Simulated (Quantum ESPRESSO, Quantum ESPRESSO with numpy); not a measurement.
# Band extrema and thermoelectric coefficients of Ag3SF (invented, antiperovskite type), part 6 of 7

Aim: where do the bands of Ag3SF (invented, antiperovskite type) have their extrema, how heavy are electrons and holes, and what Seebeck coefficient follows?

Quantum ESPRESSO 7.5; DFT PBEsol, scalar-relativistic, plane waves, GBRV ultrasoft pseudopotentials.

So far, gap on the ground-state mesh (eV): step 3 (relaxing the structure) 1.63. The relaxed cell has a = 4.643 Å (conventional setting).

## 7. Effective masses

The curvature is taken from levels at small steps around each extremum, in 13 directions and at two step lengths.

Input file bands.in:

```
&control
  verbosity = 'high'
   calculation = 'bands'
   prefix = 'x'
   outdir = './tmp'
   pseudo_dir = './pseudo'
/
&system
  nbnd = 46
   ibrav = 0
   nat = 5
   ntyp = 3
   ecutwfc = 45.0
   ecutrho = 270.0
   occupations = 'smearing'
   smearing = 'mv'
   degauss = 0.02
/
&electrons
  diago_full_acc = .true.
  diago_thr_init = 1.0d-9
   conv_thr = 1.0d-12
   mixing_beta = 0.7
   electron_maxstep = 100
/
ATOMIC_SPECIES
 F      18.9984  F.upf
 S      32.0600  S.upf
 Ag    107.8682  Ag.upf
CELL_PARAMETERS angstrom
     4.643419278    0.000000000    0.000000000
     0.000000000    4.643419278    0.000000000
     0.000000000    0.000000000    4.643419278
ATOMIC_POSITIONS crystal
 F      0.000000000   0.000000000   0.000000000
 S      0.500000000   0.500000000   0.500000000
 Ag     0.500000000   0.500000000   0.000000000
 Ag     0.500000000   0.000000000   0.500000000
 Ag     0.000000000   0.500000000   0.500000000
K_POINTS crystal
 212
   0.000000000  0.000000000  0.000000000 1
   0.005912185  0.000000000  0.000000000 1
   0.000000000  0.005912185  0.000000000 1
   0.000000000  0.000000000  0.005912185 1
   0.004180546  0.004180546  0.000000000 1
   0.004180546 -0.004180546  0.000000000 1
   0.004180546  0.000000000  0.004180546 1
   0.004180546  0.000000000 -0.004180546 1
      [... 204 more points cut here ...]
```

The run is started by

```console
$ OMP_NUM_THREADS=1 mpirun -n 4 pw.x -nk 4 -in bands.in > bands.out
```

Output:

```text
[banner, memory and clock lines left out]
Program PWSCF v.7.5

     Atomic positions and unit cell read from directory:
     ./tmp/x.save/

     Message from routine setup:
     using ibrav=0 with symmetry is DISCOURAGED, use correct ibrav instead

     G-vector sticks info

     bravais-lattice index     =            0
     lattice parameter (alat)  =       8.7748  a.u.
     unit-cell volume          =     675.6321 (a.u.)^3
     number of atoms/cell      =            5
     number of atomic types    =            3
     number of electrons       =        70.00
     number of Kohn-Sham states=           46
     kinetic-energy cutoff     =      45.0000  Ry
     charge density cutoff     =     270.0000  Ry
     Exchange-correlation= SLA  PW   PSX  PSC
                           (   1   4  10   8   0   0   0)

     celldm(1)=   8.774791  celldm(2)=   0.000000  celldm(3)=   0.000000
     celldm(4)=   0.000000  celldm(5)=   0.000000  celldm(6)=   0.000000

     crystal axes: (cart. coord. in units of alat)
               a(1) = (   1.000000   0.000000   0.000000 )
               a(2) = (   0.000000   1.000000   0.000000 )
               a(3) = (   0.000000   0.000000   1.000000 )

     reciprocal axes: (cart. coord. in units 2 pi/alat)
               b(1) = (  1.000000  0.000000  0.000000 )
               b(2) = (  0.000000  1.000000  0.000000 )
               b(3) = (  0.000000  0.000000  1.000000 )

     PseudoPot. # 1 for F  read from file:
     ./pseudo/F.upf
     Pseudo is Ultrasoft, Zval =  7.0
     Using radial grid of  799 points,  4 beta functions with:
                l(1) =   0
                l(2) =   0
                l(3) =   1
                l(4) =   1
     Q(r) pseudized with  8 coefficients,  rinner =    0.950   0.950   0.950

     PseudoPot. # 2 for S  read from file:
     ./pseudo/S.upf
     Pseudo is Ultrasoft + core correction, Zval =  6.0
     Using radial grid of  907 points,  6 beta functions with:
                l(1) =   0
                l(2) =   0
                l(3) =   1
                l(4) =   1
                l(5) =   2
                l(6) =   2
     Q(r) pseudized with  8 coefficients,  rinner =    1.300   1.300   1.300
                                                       1.300   1.300

     PseudoPot. # 3 for Ag read from file:
     ./pseudo/Ag.upf
     Pseudo is Ultrasoft + core correction, Zval = 19.0
     Using radial grid of  887 points,  6 beta functions with:
                l(1) =   0
                l(2) =   0
                l(3) =   1
                l(4) =   1
                l(5) =   2
                l(6) =   2
     Q(r) pseudized with  6 coefficients,  rinner =    1.300   1.300   1.300
                                                       1.300   1.300

     atomic species   valence    mass     pseudopotential
     F                 7.00    18.99840     F ( 1.00)
     S                 6.00    32.06000     S ( 1.00)
     Ag               19.00   107.86820     Ag( 1.00)

     48 Sym. Ops., with inversion, found

   Cartesian axes

     site n.     atom                  positions (alat units)
         1        F      tau(   1) = (   0.0000000   0.0000000   0.0000000  )
         2        S      tau(   2) = (   0.5000000   0.5000000   0.5000000  )
         3        Ag     tau(   3) = (   0.5000000   0.5000000   0.0000000  )
         4        Ag     tau(   4) = (   0.5000000   0.0000000   0.5000000  )
         5        Ag     tau(   5) = (   0.0000000   0.5000000   0.5000000  )

   Crystallographic axes

     site n.     atom                  positions (cryst. coord.)
         1        F      tau(   1) = (  0.0000000  0.0000000  0.0000000  )
         2        S      tau(   2) = (  0.5000000  0.5000000  0.5000000  )
         3        Ag     tau(   3) = (  0.5000000  0.5000000  0.0000000  )
         4        Ag     tau(   4) = (  0.5000000  0.0000000  0.5000000  )
         5        Ag     tau(   5) = (  0.0000000  0.5000000  0.5000000  )

     number of k points=   212  Marzari-Vanderbilt smearing, width (Ry)=  0.0200
                       cart. coord. in units 2pi/alat
        k(    1) = (   0.0000000   0.0000000   0.0000000), wk =   0.0094340
        k(    2) = (   0.0059122   0.0000000   0.0000000), wk =   0.0094340
        k(    3) = (   0.0000000   0.0059122   0.0000000), wk =   0.0094340
        k(    4) = (   0.0000000   0.0000000   0.0059122), wk =   0.0094340
        k(    5) = (   0.0041805   0.0041805   0.0000000), wk =   0.0094340
        k(    6) = (   0.0041805  -0.0041805   0.0000000), wk =   0.0094340
        [...]

                       cryst. coord.
        k(    1) = (   0.0000000   0.0000000   0.0000000), wk =   0.0094340
        k(    2) = (   0.0059122   0.0000000   0.0000000), wk =   0.0094340
        k(    3) = (   0.0000000   0.0059122   0.0000000), wk =   0.0094340
        k(    4) = (   0.0000000   0.0000000   0.0059122), wk =   0.0094340
        k(    5) = (   0.0041805   0.0041805   0.0000000), wk =   0.0094340
        k(    6) = (   0.0041805  -0.0041805   0.0000000), wk =   0.0094340
        [...]

     Dense  grid:    50685 G-vectors     FFT dimensions: (  45,  45,  45)

     Smooth grid:    27609 G-vectors     FFT dimensions: (  40,  40,  40)

     Dynamical RAM for                 wfc:       2.42 MB

     Dynamical RAM for     wfc (w. buffer):       2.42 MB

     Dynamical RAM for           str. fact:       2.32 MB

     Dynamical RAM for           local pot:       0.00 MB

     Dynamical RAM for          nlocal pot:       4.20 MB

     Dynamical RAM for                qrad:       3.96 MB

     Dynamical RAM for          rho,v,vnew:       4.41 MB

     Dynamical RAM for           G-vectors:       3.11 MB

     Dynamical RAM for          h,s,v(r/c):       0.39 MB

     Dynamical RAM for          <psi|beta>:       0.06 MB

     Dynamical RAM for                 psi:       4.83 MB

     Dynamical RAM for                hpsi:       4.83 MB

     Dynamical RAM for                spsi:       4.83 MB

     Dynamical RAM for      wfcinit/wfcrot:       4.88 MB

     Dynamical RAM for           addusdens:      37.12 MB

     The potential is recalculated from file :
     ./tmp/x.save/charge-density

     Starting wfcs are   47 randomized atomic wfcs

     Band Structure Calculation
     Davidson diagonalization with overlap

     Computing kpt #:     1  of    53 on this pool

     Computing kpt #:     2  of    53 on this pool

     Computing kpt #:     3  of    53 on this pool

     Computing kpt #:     4  of    53 on this pool

     Computing kpt #:     5  of    53 on this pool

     Computing kpt #:     6  of    53 on this pool

     Computing kpt #:     7  of    53 on this pool

     Computing kpt #:     8  of    53 on this pool

     Computing kpt #:     9  of    53 on this pool

     Computing kpt #:    10  of    53 on this pool

     Computing kpt #:    11  of    53 on this pool

     Computing kpt #:    12  of    53 on this pool

     Computing kpt #:    13  of    53 on this pool

     Computing kpt #:    14  of    53 on this pool

     Computing kpt #:    15  of    53 on this pool

     Computing kpt #:    16  of    53 on this pool

[...]
Computing kpt #:    46  of    53 on this pool

     Computing kpt #:    47  of    53 on this pool

     Computing kpt #:    48  of    53 on this pool

     Computing kpt #:    49  of    53 on this pool

     Computing kpt #:    50  of    53 on this pool

     Computing kpt #:    51  of    53 on this pool

     Computing kpt #:    52  of    53 on this pool

     Computing kpt #:    53  of    53 on this pool

     ethr =  1.00E-09,  avg # of iterations = 31.0

     End of band structure calculation

          k = 0.0000 0.0000 0.0000 (  3407 PWs)   bands (ev):

   -82.5468 -82.5443 -82.5443 -46.2637 -46.2637 -46.2637 -45.9789 -45.9789
   -45.9789 -45.9766 -45.9766 -45.9766 -10.9273  -6.2963   3.8470   3.8470
     3.8470   4.3383   4.3383   4.3383   4.5146   4.5146   4.7661   4.7661
     5.0517   5.4166   5.4166   5.4166   5.6761   5.6761   5.6761   5.8580
     7.3088   7.3088   7.3088   9.7714  11.8813  11.8813  15.9186  15.9186
    15.9186  18.1026  18.1026  18.1026  19.5420  19.5420

          k = 0.0059 0.0000 0.0000 (  3407 PWs)   bands (ev):

   -82.5468 -82.5443 -82.5443 -46.2637 -46.2637 -46.2637 -45.9789 -45.9789
   -45.9789 -45.9766 -45.9766 -45.9766 -10.9273  -6.2962   3.8466   3.8466
     3.8470   4.3268   4.3385   4.3385   4.5146   4.5255   4.7661   4.7662
     5.0518   5.4166   5.4166   5.4166   5.6761   5.6764   5.6764   5.8579
     7.3088   7.3088   7.3088   9.7720  11.8814  11.8814  15.9185  15.9185
    15.9186  18.1006  18.1006  18.1008  19.5420  19.5444

          k = 0.0000 0.0059 0.0000 (  3407 PWs)   bands (ev):

   -82.5468 -82.5443 -82.5443 -46.2637 -46.2637 -46.2637 -45.9789 -45.9789
   -45.9789 -45.9766 -45.9766 -45.9766 -10.9273  -6.2962   3.8466   3.8466
     3.8470   4.3268   4.3385   4.3385   4.5146   4.5255   4.7661   4.7662
     5.0518   5.4166   5.4166   5.4166   5.6761   5.6764   5.6764   5.8579
     7.3088   7.3088   7.3088   9.7720  11.8814  11.8814  15.9185  15.9185
    15.9186  18.1006  18.1006  18.1008  19.5420  19.5444

          k = 0.0000 0.0000 0.0059 (  3407 PWs)   bands (ev):

   -82.5468 -82.5443 -82.5443 -46.2637 -46.2637 -46.2637 -45.9789 -45.9789
   -45.9789 -45.9766 -45.9766 -45.9766 -10.9273  -6.2962   3.8466   3.8466
     3.8470   4.3268   4.3385   4.3385   4.5146   4.5255   4.7661   4.7662
     5.0518   5.4166   5.4166   5.4166   5.6761   5.6764   5.6764   5.8579
     7.3088   7.3088   7.3088   9.7720  11.8814  11.8814  15.9185  15.9185
    15.9186  18.1006  18.1006  18.1008  19.5420  19.5444

     [... levels at further points cut ...]
          k = 0.0341-0.5341-0.5341 (  3449 PWs)   bands (ev):

   -82.5453 -82.5451 -82.5450 -46.2760 -46.2631 -46.2519 -45.9875 -45.9793
   -45.9792 -45.9772 -45.9772 -45.9690 -10.9196  -5.5707   1.2203   1.2262
     2.7273   4.6032   4.6171   4.7243   4.7405   4.9330   5.1057   5.1230
     5.1524   5.1671   5.2798   5.3456   5.5864   6.5930   6.6120   7.2772
     7.5667   8.1083   8.1354  10.6641  10.7934  14.4223  14.4337  14.9987
    14.9996  17.2788  17.4641  18.7066  18.7692  19.9855

     XML data file, pseudopotentials, collected wavefunctions
```

Run time: 46 s. Hardware: 4 MPI ranks of AMD EPYC 9R14 (Zen 4), shared host; peak memory 0.1 GiB.

This step gave:

* gap: 1.626 eV
* least direct gap at the extrema: 2.432 eV

Principal masses from central differences at 0.008 and 0.03 1/Å; none where several bands meet, where no mass tensor could be fitted or where the gap at the point is too small for a parabola; 0.04 and 0.08 1/Å away from Γ, extrapolated to zero step, since the plane-wave count jumps with k. Band extrema:

```
      band  point  k1    k2    k3  valleys in the zone  degeneracy  E - E_VBM (eV)  direct gap there (eV)  m1 (m_e)  m2 (m_e)  m3 (m_e)  DOS mass of one valley (m_e)  conductivity mass (m_e)  non-parabolicity (1/eV)
conduction      Γ   0     0     0                    1           1           1.626                  2.463     0.394     0.394     0.394                         0.394                    0.394                        -
conduction      X   0     0  -0.5                    3           1           2.396                  3.089     0.499     0.499      23.1                          1.79                     0.74                        -
conduction      M   0  -0.5  -0.5                    3           1           2.432                  2.432     0.207     0.207      0.72                         0.314                    0.272                        -
   valence      M   0  -0.5  -0.5                    3           2               0                  2.432         -         -         -                             -                        -                        -
```

Cartesian directions of the cell. Directional masses, by row:

```
      band  point  branch from the edge  offset from the edge (eV)  m along 100 (m_e)  m along 010 (m_e)  m along 001 (m_e)  m along 110 (m_e)  m along 101 (m_e)  m along 011 (m_e)  m along 111 (m_e)
conduction      Γ                     1                          0              0.394              0.394              0.394              0.394              0.394              0.394              0.394
conduction      X                     1                          0              0.498              0.498               22.7              0.499              0.977              0.977               0.74
conduction      M                     1                          0               0.72              0.207              0.207              0.322              0.322              0.207              0.272
   valence      M                     1                          0               16.2               1.82               1.82               3.27               3.27                1.8               2.56
   valence      M                     2                          0               16.2              0.418              0.418              0.815              0.815              0.419              0.621
```

Band alignment, in eV, zero at the valence-band maximum:

```csv
,energy (eV)
conduction Γ,1.63
conduction X,2.40
conduction M,2.43
valence M,0.00
valence M,0.00
```

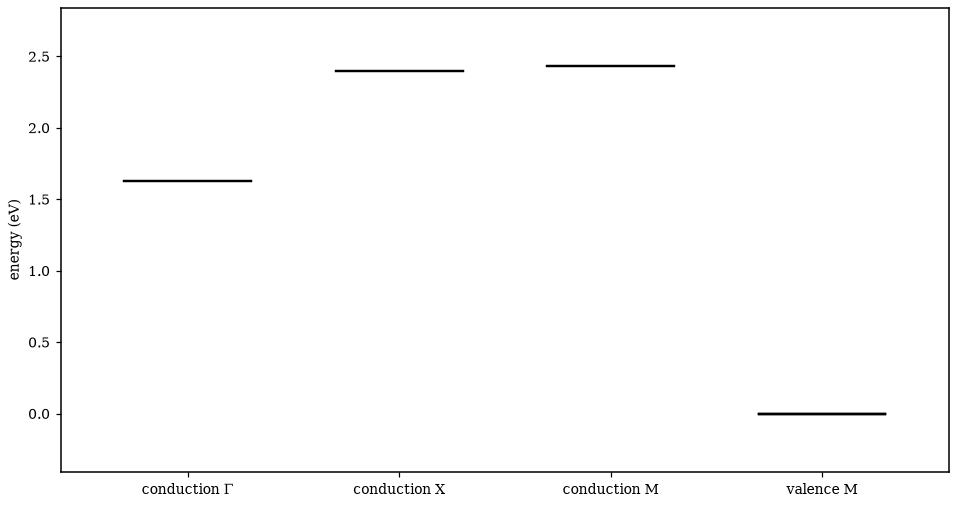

Band alignment.

The refined gap is 1.626 eV, within a few meV of the value on the ground-state mesh.

## 8. Boltzmann transport at constant relaxation time

The bands are interpolated by star functions and summed on a fine mesh. With rigid bands and one relaxation time τ, the Seebeck coefficient is free of τ and the conductivities scale with it.

This step: DFT PBEsol, scalar-relativistic, plane waves, GBRV ultrasoft pseudopotentials (Quantum ESPRESSO with numpy post-processing).

Numbers from this step:

| Property | Result |
| --- | --- |
| hole density-of-states mass at 300 K | 12.1 m_e, all valleys |
| electron density-of-states mass at 300 K | 0.407 m_e, all valleys; rough where light |
| gap used | 1.626 eV |

[end of part 6 of 7]

[Launcher and loader lines and one remark on files are left out of these logs.]

[Logs are printed without paths, hosts, clocks, repeated set-up lines and the standing remarks that a program may print on its own settings, such as how far it seeks lower states.]

[Hosts, paths, dates, database ids (printed as entryN), source tags and the programs' standing remarks are cut or masked in the printed files.]
